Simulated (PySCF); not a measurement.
```yaml
atoms:
  - { symbol: F, position_ang: [2.2158, 1.2318, 0.7626] }
  - { symbol: C, position_ang: [1.6688, 0.2743, 0.0296] }
  - { symbol: F, position_ang: [2.5481, -0.6996, -0.1493] }
  - { symbol: F, position_ang: [1.3957, 0.8005, -1.1841] }
  - { symbol: C, position_ang: [0.3675, -0.2452, 0.6552] }
  - { symbol: C, position_ang: [-0.7708, 0.7833, 0.5644] }
  - { symbol: N, position_ang: [-1.3293, 0.0634, -0.6217] }
  - { symbol: C, position_ang: [-0.4438, -1.1051, -0.3265] }
  - { symbol: H, position_ang: [0.5918, -0.6685, 1.6335] }
  - { symbol: H, position_ang: [-1.4502, 0.7492, 1.4149] }
  - { symbol: H, position_ang: [-0.4804, 1.8160, 0.3679] }
  - { symbol: H, position_ang: [-2.3399, -0.1094, -0.6286] }
  - { symbol: H, position_ang: [-1.0802, 0.5242, -1.5056] }
  - { symbol: H, position_ang: [0.0914, -1.4938, -1.1935] }
  - { symbol: H, position_ang: [-0.9888, -1.9132, 0.1592] }
```

Geometry: GFN2-xTB.

All numbers below come from PySCF 2.14.0, PBE0/pcSseg-1, SCF density, gas phase, non-relativistic.

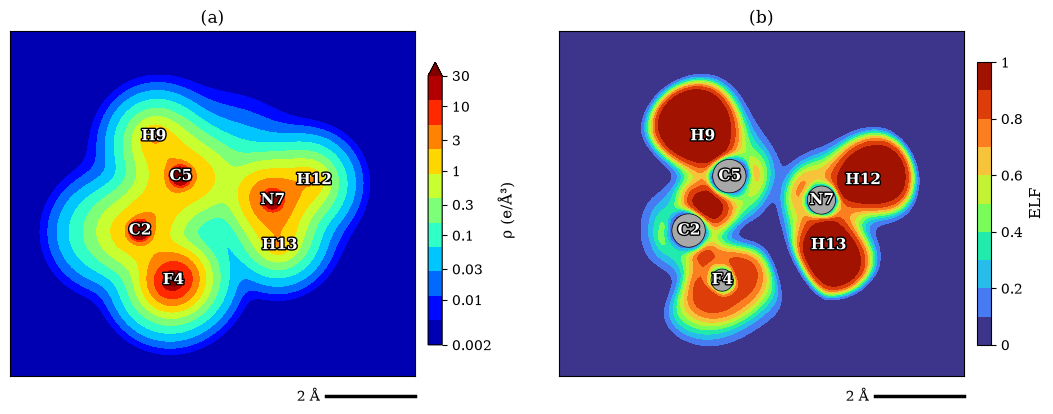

C4H7F3N (charge +1). (a) electron density; (b) electron localisation function on the plane of atoms F4, C2 and C5. Grey discs cover the atomic cores in the ELF map.

**What do the fields say about this system?**

The plane passes through C, F, N and H nuclei.
C–F (1.35 Å): ρ is about 2.3 e/Å³ halfway, with its minimum of 1.9 e/Å³ about 0.5 Å from C; the ELF peaks at about 0.85 between the atoms, as expected for a shared but strongly polarised pair.
C–C (1.53 Å): ρ at the midpoint is about 1.7 e/Å³; the ELF peaks at about 1 between the atoms, as expected for localised, covalent bonding.
N–H (1.03 Å): ρ at the midpoint is about 2.9 e/Å³; the ELF climbs to about 1 towards the hydrogen, as it does in any bond to H: a covalent bond by its length.
C–H (1.09 Å): the density is about 2.1 e/Å³ at the midpoint; the ELF climbs to about 1 towards the hydrogen: an ordinary covalent bond to hydrogen.
The ELF also peaks beside F4, away from the bonds: lone-pair regions.

Timing: the PBE0/pcSseg-1 NMR shielding run behind this (15 atoms in its input) took 24 s of wall time on one thread of Arm Neoverse V2, with a peak memory of 0.77 GiB. The host was shared with other jobs, which can slow a run.
